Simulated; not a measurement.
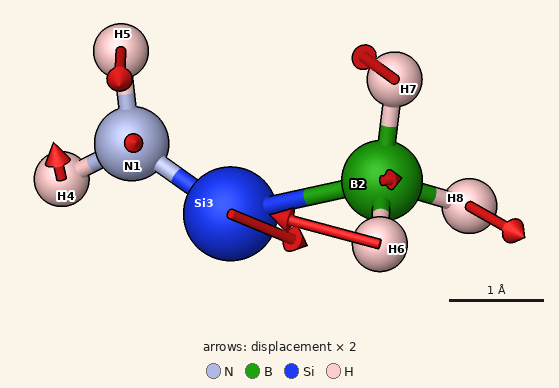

A relaxation of BSiNH5 (multiplicity 2). The starting structure is drawn; red arrows show the displacements, magnified 2 times. The two geometries are superimposed by the best rigid fit.

A ball-and-stick model, seen at a tilt.

Computed with UKS PBE-D4/def2-SVP.

Input
```yaml
crystal:
  periodic: [false, false, false]
  atoms:
    - {symbol: N, position_ang: [-0.752173, 0.438402, -1.555457]}
    - {symbol: B, position_ang: [0.507672, -0.343552, 1.182852]}
    - {symbol: Si, position_ang: [-0.810968, -0.029904, -0.267815]}
    - {symbol: H, position_ang: [-1.562569, 0.526045, -2.149405]}
    - {symbol: H, position_ang: [0.101937, 0.731757, -2.011235]}
    - {symbol: H, position_ang: [0.208181, 0.283638, 2.099060]}
    - {symbol: H, position_ang: [1.601287, -0.088575, 0.934875]}
    - {symbol: H, position_ang: [0.473706, -1.452978, 1.483722]}
basis:
  gaussian: {orbitals: def2-SVP}
magnetization: {spin_polarized: true, initial_magnetization: 1}
hamiltonian: {xc: pbe, dispersion: d4}
relax: {f_tol: 0.03, max_steps: 250}
```

Run as
```bash
dft run in.yaml --threads 2 --pin off --events-out ev --progress --plain --max-ram 4352MiB
```

Q: What happened in the run?

A: Over 19 accepted moves (23 points after the start) the energy falls by 3.700 eV. Largest force component: 24 eV/Å at the start, 0.013 eV/Å at the end. The line search rejected the trial steps at points 7, 11, 16, 22 of the run, counted from 0. The forces were under the threshold at step 8 (counted from 0), but the run went on from there. The largest moves after the best rigid fit, 0.63 Å, are those of H6 and H7. Largest moves by element: H 0.63 Å, Si 0.60 Å, B 0.13 Å, N 0.12 Å. Some distances before and after: N1–Si3 1.371 → 1.718 Å, B2–H6 1.150 → 1.243 Å, B2–H7 1.150 → 1.235 Å, B2–H8 1.150 → 1.216 Å. Bond angles that change, for instance: N1–Si3–B2 135.4° → 112.7°, Si3–B2–H7 116.0° → 95.2°, Si3–B2–H6 108.8° → 89.1°. Among other motions, groups turn about B2–Si3 by about 45°.

Cost: the run behind this (8 atoms in its input) took 37 s on 2 threads of Intel Xeon Platinum 8259CL. The host was shared with other jobs. The program was a development build.
